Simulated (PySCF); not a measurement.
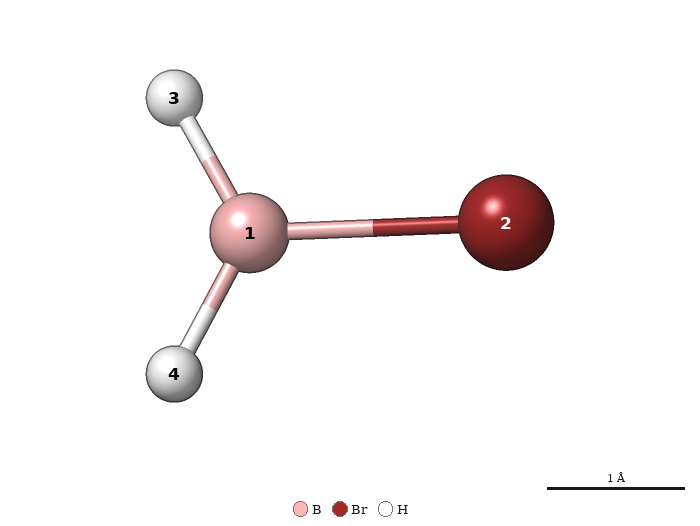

Orthographic view with a scale bar. The geometry was computed by an optimisation with PBE0-D4/def2-TZVP. No frequency run is at hand to confirm it as a minimum.

Give an XYZ file in the frame of the picture: x to the right, y up, z towards the viewer, origin at the mean of the atomic positions.

```xyz
4
BBrH2
B   -0.19  -0.01  -0.03
Br   1.68   0.07   0.23
H   -0.74   0.98  -0.40
H   -0.74  -1.04   0.20
```

Cost: the PBE0-D4/def2-TZVP relaxation behind this (4 atoms in its input) took 23 s (wall time) on 4 threads of Arm Neoverse V1. The host was shared, so the time is rough.
